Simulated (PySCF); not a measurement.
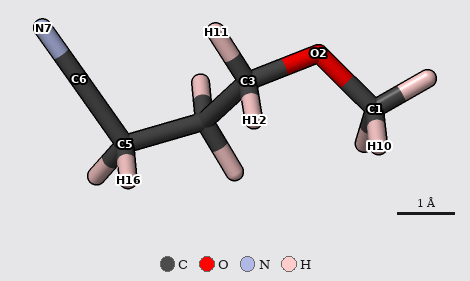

**Figure 1.** The input geometry (stick view, seen at a tilt; atoms are numbered from 1 in the order of the input).

## C5H9NO: geometry relaxation

C5H9NO, SMILES COCCCC#N, computed with PBE0-D3(BJ)/def2-SVP geometry optimisation from a GFN2-xTB Hessian, gas phase (PySCF 2.14.0).

### The program's output
```
step      E/eV     max force
  0     -8851.21973   1.9382
  1     -8851.26811   0.2700
  2     -8851.26892   0.0939
  3     -8851.27028   0.0659
  4     -8851.26595   0.3616
  5     -8851.27059   0.0274
  6     -8851.27044   0.1209
  7     -8851.27084   0.0295
  8     -8851.27092   0.0234
```

### Trajectory as extended XYZ (Å, eV, eV/Å), 9 frames, from step=0 to step=8
```
16
Properties=species:S:1:pos:R:3:forces:R:3 step=0 energy=-8851.21973
C     2.4621    0.2829   -0.5885   -0.7240  -0.1910  -0.4420
O     1.2961   -0.0013   -1.3208   -0.0540   0.1310   0.3350
C     0.0957    0.3728   -0.6917    0.5380  -0.5760   0.0120
C    -0.2998   -0.5368    0.4785   -0.1200   0.5930  -0.3610
C    -1.6718   -0.1510    1.0418    0.6240  -0.2160  -0.0900
C    -2.7198   -0.3500    0.0721    0.7590   0.2310   0.9820
N    -3.5516   -0.5150   -0.6939   -1.3770  -0.2800  -1.3350
H     3.2970    0.1001   -1.2623    0.3640  -0.0330  -0.1240
H     2.5672   -0.3630    0.2905    0.1080  -0.1600   0.3000
H     2.4808    1.3308   -0.2640    0.0760   0.3190   0.1250
H    -0.6670    0.3106   -1.4736   -0.2420   0.0790  -0.1160
H     0.1595    1.4171   -0.3442   -0.0730   0.2530   0.0660
H     0.4386   -0.4584    1.2789    0.1870  -0.0440   0.2510
H    -0.3167   -1.5705    0.1273    0.0400  -0.3060  -0.0580
H    -1.9023   -0.7611    1.9198   -0.0740  -0.0380   0.2650
H    -1.6757    0.9016    1.3410   -0.0340   0.2370   0.1910
16
Properties=species:S:1:pos:R:3:forces:R:3 step=1 energy=-8851.26811
C     2.4589    0.3048   -0.5867    0.2250   0.0310   0.1460
O     1.3165   -0.0334   -1.3080   -0.0080  -0.0020   0.0350
C     0.1127    0.3421   -0.7128   -0.1240   0.1210  -0.0070
C    -0.3008   -0.5511    0.4500    0.0600  -0.1020   0.0210
C    -1.6614   -0.1751    1.0356   -0.0650   0.1050   0.0640
C    -2.7668   -0.3159    0.0915   -0.0670  -0.0260  -0.1090
N    -3.6301   -0.4322   -0.6723    0.1130   0.0220   0.1050
H     3.3340    0.0581   -1.2124   -0.1230   0.0440   0.0900
H     2.5605   -0.2555    0.3719   -0.0490   0.1100  -0.2070
H     2.4939    1.3930   -0.3479   -0.0160  -0.1870  -0.0520
H    -0.6582    0.2915   -1.5008    0.0490  -0.0070   0.0220
H     0.1540    1.4014   -0.3704    0.0110  -0.0730  -0.0300
H     0.4409   -0.4937    1.2644   -0.0350  -0.0040  -0.0430
H    -0.3156   -1.5979    0.1028    0.0030   0.0410   0.0160
H    -1.8897   -0.7997    1.9150    0.0190   0.0180  -0.0300
H    -1.6565    0.8725    1.3911    0.0060  -0.0890  -0.0220
16
Properties=species:S:1:pos:R:3:forces:R:3 step=2 energy=-8851.26892
C     2.4529    0.2812   -0.5755    0.0370   0.0130  -0.0480
O     1.3127   -0.0125   -1.3207   -0.0030  -0.0020  -0.0360
C     0.1047    0.3504   -0.7265   -0.0350   0.0750   0.0070
C    -0.2925   -0.5310    0.4508    0.0050  -0.0630   0.0120
C    -1.6554   -0.1556    1.0342   -0.0290   0.0050   0.0290
C    -2.7585   -0.3304    0.0941    0.0050  -0.0100  -0.0260
N    -3.6178   -0.4750   -0.6678    0.0150   0.0090   0.0220
H     3.3275    0.1406   -1.2263   -0.0170  -0.0170  -0.0150
H     2.5767   -0.3776    0.3021    0.0080  -0.0450   0.0820
H     2.4550    1.3288   -0.2180   -0.0130   0.0530   0.0080
H    -0.6635    0.2773   -1.5140    0.0200  -0.0030   0.0150
H     0.1322    1.4141   -0.3982    0.0060  -0.0490  -0.0140
H     0.4510   -0.4518    1.2605   -0.0170   0.0000  -0.0190
H    -0.2990   -1.5836    0.1222    0.0030   0.0350   0.0090
H    -1.8742   -0.7626    1.9278    0.0110   0.0050  -0.0240
H    -1.6594    0.8968    1.3663    0.0050  -0.0050  -0.0020
16
Properties=species:S:1:pos:R:3:forces:R:3 step=3 energy=-8851.27028
C     2.4568    0.2932   -0.5812   -0.0620  -0.0180  -0.0130
O     1.3121   -0.0218   -1.3130   -0.0020   0.0020  -0.0010
C     0.1053    0.3473   -0.7173    0.0280  -0.0320  -0.0010
C    -0.2966   -0.5420    0.4536   -0.0080   0.0240  -0.0020
C    -1.6590   -0.1637    1.0374    0.0150  -0.0090  -0.0130
C    -2.7568   -0.3220    0.0889   -0.0030   0.0010   0.0090
N    -3.6138   -0.4526   -0.6776   -0.0090   0.0030  -0.0090
H     3.3253    0.1014   -1.2239    0.0450  -0.0110  -0.0330
H     2.5693   -0.3195    0.3325    0.0030  -0.0170   0.0400
H     2.4724    1.3585   -0.2814    0.0060   0.0510   0.0090
H    -0.6616    0.2816   -1.5054   -0.0080   0.0040  -0.0040
H     0.1407    1.4063   -0.3838   -0.0030   0.0200   0.0080
H     0.4460   -0.4715    1.2635    0.0060  -0.0020   0.0050
H    -0.3070   -1.5903    0.1165   -0.0010  -0.0110  -0.0060
H    -1.8838   -0.7806    1.9214   -0.0040  -0.0070   0.0070
H    -1.6567    0.8847    1.3807   -0.0010   0.0030   0.0040
16
Properties=species:S:1:pos:R:3:forces:R:3 step=4 energy=-8851.26595
C     2.4621    0.3238   -0.5860    0.0420   0.0370   0.1200
O     1.3185   -0.0475   -1.2978    0.0520   0.0400   0.1140
C     0.1082    0.3279   -0.7099    0.0410  -0.0710  -0.0040
C    -0.3047   -0.5706    0.4510   -0.0090   0.0670  -0.0170
C    -1.6605   -0.1817    1.0437    0.0000   0.0020  -0.0440
C    -2.7597   -0.2916    0.0877   -0.0970  -0.0010  -0.0500
N    -3.6198   -0.3807   -0.6832    0.1190   0.0130   0.0960
H     3.3322    0.0350   -1.2015   -0.1020   0.0810   0.1520
H     2.5504   -0.1891    0.4042   -0.0220   0.1670  -0.3200
H     2.4973    1.4275   -0.4073    0.0110  -0.3240  -0.0460
H    -0.6536    0.2702   -1.5030   -0.0210   0.0080  -0.0140
H     0.1472    1.3837   -0.3708   -0.0060   0.0420   0.0140
H     0.4407   -0.5216    1.2595    0.0160  -0.0030   0.0130
H    -0.3299   -1.6129    0.0991   -0.0040  -0.0310  -0.0100
H    -1.8976   -0.8206    1.9087   -0.0130   0.0030   0.0070
H    -1.6383    0.8572    1.4169   -0.0060  -0.0300  -0.0080
16
Properties=species:S:1:pos:R:3:forces:R:3 step=5 energy=-8851.27059
C     2.4567    0.2995   -0.5805   -0.0190  -0.0140  -0.0040
O     1.3149   -0.0273   -1.3109   -0.0050  -0.0010   0.0030
C     0.1061    0.3410   -0.7188    0.0090  -0.0090   0.0000
C    -0.2976   -0.5480    0.4516   -0.0030   0.0110  -0.0040
C    -1.6578   -0.1671    1.0384    0.0030  -0.0010  -0.0100
C    -2.7582   -0.3137    0.0906   -0.0070  -0.0010  -0.0010
N    -3.6176   -0.4339   -0.6752    0.0070   0.0040   0.0040
H     3.3285    0.0944   -1.2162    0.0170  -0.0040  -0.0140
H     2.5654   -0.2962    0.3459   -0.0030  -0.0040   0.0170
H     2.4730    1.3709   -0.3002    0.0040   0.0270   0.0020
H    -0.6594    0.2742   -1.5084   -0.0030   0.0030  -0.0020
H     0.1389    1.4008   -0.3861    0.0000   0.0070   0.0030
H     0.4463   -0.4810    1.2607    0.0030  -0.0020   0.0040
H    -0.3115   -1.5959    0.1132   -0.0010  -0.0080  -0.0040
H    -1.8849   -0.7883    1.9188   -0.0020  -0.0050   0.0050
H    -1.6505    0.8793    1.3883    0.0000  -0.0030   0.0020
16
Properties=species:S:1:pos:R:3:forces:R:3 step=6 energy=-8851.27044
C     2.4580    0.3162   -0.5826    0.0710   0.0250   0.0460
O     1.3189   -0.0425   -1.3026    0.0180   0.0040   0.0230
C     0.1085    0.3290   -0.7164   -0.0280   0.0220  -0.0020
C    -0.3017   -0.5634    0.4489    0.0100  -0.0200   0.0030
C    -1.6577   -0.1775    1.0414   -0.0170   0.0080   0.0090
C    -2.7605   -0.2956    0.0919   -0.0100  -0.0020  -0.0170
N    -3.6208   -0.3915   -0.6765    0.0260   0.0050   0.0240
H     3.3341    0.0602   -1.1994   -0.0630   0.0250   0.0610
H     2.5519   -0.2228    0.3843   -0.0100   0.0590  -0.1050
H     2.4853    1.4073   -0.3693   -0.0020  -0.1170  -0.0220
H    -0.6549    0.2666   -1.5090    0.0060   0.0000   0.0030
H     0.1417    1.3885   -0.3814    0.0030  -0.0110  -0.0020
H     0.4445   -0.5086    1.2576   -0.0060  -0.0010  -0.0080
H    -0.3239   -1.6092    0.1031    0.0000   0.0100   0.0010
H    -1.8917   -0.8109    1.9120    0.0030   0.0060  -0.0100
H    -1.6394    0.8631    1.4089    0.0000  -0.0130  -0.0030
16
Properties=species:S:1:pos:R:3:forces:R:3 step=7 energy=-8851.27084
C     2.4575    0.3101   -0.5809    0.0040  -0.0040   0.0040
O     1.3180   -0.0376   -1.3056    0.0030   0.0030   0.0090
C     0.1071    0.3318   -0.7185   -0.0020   0.0050   0.0000
C    -0.3001   -0.5582    0.4497    0.0010  -0.0010  -0.0010
C    -1.6572   -0.1726    1.0405   -0.0060   0.0040  -0.0040
C    -2.7593   -0.3009    0.0918   -0.0140  -0.0020  -0.0130
N    -3.6197   -0.4053   -0.6755    0.0220   0.0050   0.0190
H     3.3321    0.0802   -1.2057   -0.0050   0.0020   0.0050
H     2.5598   -0.2541    0.3668   -0.0050   0.0100  -0.0100
H     2.4765    1.3915   -0.3371    0.0000  -0.0090  -0.0050
H    -0.6562    0.2657   -1.5105    0.0010   0.0020   0.0000
H     0.1388    1.3918   -0.3857    0.0010  -0.0030   0.0000
H     0.4458   -0.4982    1.2579    0.0000  -0.0010  -0.0010
H    -0.3199   -1.6050    0.1078   -0.0010  -0.0010  -0.0020
H    -1.8888   -0.8007    1.9151    0.0000  -0.0010  -0.0010
H    -1.6419    0.8703    1.4008    0.0000  -0.0070  -0.0010
16
Properties=species:S:1:pos:R:3:forces:R:3 step=8 energy=-8851.27092
C     2.4577    0.3132   -0.5814    0.0120   0.0000   0.0080
O     1.3187   -0.0404   -1.3038    0.0020   0.0020   0.0080
C     0.1075    0.3298   -0.7178   -0.0040   0.0050   0.0000
C    -0.3010   -0.5612    0.4493    0.0010  -0.0020  -0.0010
C    -1.6572   -0.1744    1.0411   -0.0050   0.0030  -0.0020
C    -2.7595   -0.2977    0.0920   -0.0070  -0.0010  -0.0070
N    -3.6196   -0.3982   -0.6759    0.0130   0.0040   0.0120
H     3.3329    0.0738   -1.2022   -0.0110   0.0040   0.0120
H     2.5571   -0.2398    0.3736   -0.0040   0.0130  -0.0190
H     2.4788    1.3978   -0.3507    0.0000  -0.0190  -0.0060
H    -0.6553    0.2649   -1.5104    0.0010   0.0010   0.0010
H     0.1397    1.3895   -0.3842    0.0010  -0.0020   0.0000
H     0.4453   -0.5039    1.2572   -0.0010  -0.0010  -0.0010
H    -0.3227   -1.6075    0.1056    0.0000   0.0000  -0.0010
H    -1.8902   -0.8045    1.9140    0.0000  -0.0010  -0.0020
H    -1.6398    0.8674    1.4044    0.0000  -0.0060   0.0000
```

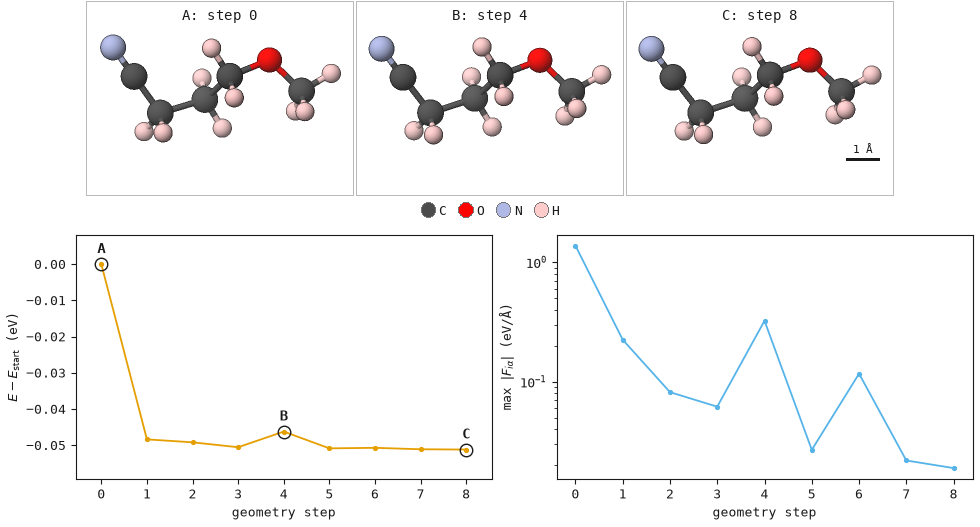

**Figure 2.** Frames of the relaxation (ball-and-stick view, seen at a tilt) above the curves, on which the letters mark them (steps are counted from 0).

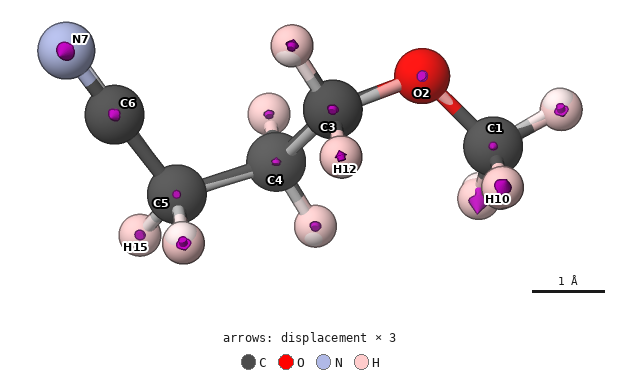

**Figure 3.** Start (faint) and end (solid) with the displacements as pink arrows, magnified 3 times (ball-and-stick view, seen at a tilt). The two geometries are laid on each other by the best rigid fit. The energy falls by 0.051 eV in 8 geometry steps. Largest force component: 1.4 eV/Å at the start, 0.019 eV/Å at the end. The atom that moves furthest after the best rigid fit is H9 (0.15 Å). By element the largest moves are H 0.15 Å, N 0.14 Å, C 0.07 Å, O 0.05 Å. Among the contacts that change: C5–C6 1.442 → 1.460 Å, C6–N7 1.143 → 1.157 Å, C1–H10 1.097 → 1.109 Å, C1–O2 1.406 → 1.394 Å. Among the angles that change: H15–C5–H16 108.4° → 106.4°. (Atoms are counted from 1 in the order of the input.)

This output came from the following input.

### The input
```
{"job": {"kind": "geom", "xc": "PBE0", "basis": "def2-SVP", "d3": "d3bj", "grid": 1, "maxiter": 40}, "charge": 0, "multiplicity": 1}
C      2.462136     0.282887    -0.588487
O      1.296093    -0.001345    -1.320753
C      0.095708     0.372841    -0.691725
C     -0.299844    -0.536805     0.478471
C     -1.671825    -0.150969     1.041785
C     -2.719777    -0.350026     0.072107
N     -3.551629    -0.514954    -0.693949
H      3.296964     0.100135    -1.262313
H      2.567211    -0.362976     0.290524
H      2.480837     1.330815    -0.263960
H     -0.667015     0.310567    -1.473583
H      0.159506     1.417134    -0.344172
H      0.438650    -0.458412     1.278914
H     -0.316702    -1.570503     0.127334
H     -1.902263    -0.761094     1.919849
H     -1.675652     0.901650     1.340959
```

The first line tells a small driver script what to run in PySCF; the rest is the geometry in Å.

Command:
```bash
OMP_NUM_THREADS=1 python <driver script> task.json out
```

### Results in brief

- outcome: converged
- total energy: −325.278209 hartree
- hardware: 1 CPU thread, shared host
- wall time: 2.8 min
- peak memory: 0.66 GiB

Hardware: one thread of Intel Xeon at 2.5 GHz. The machine was shared with other jobs.
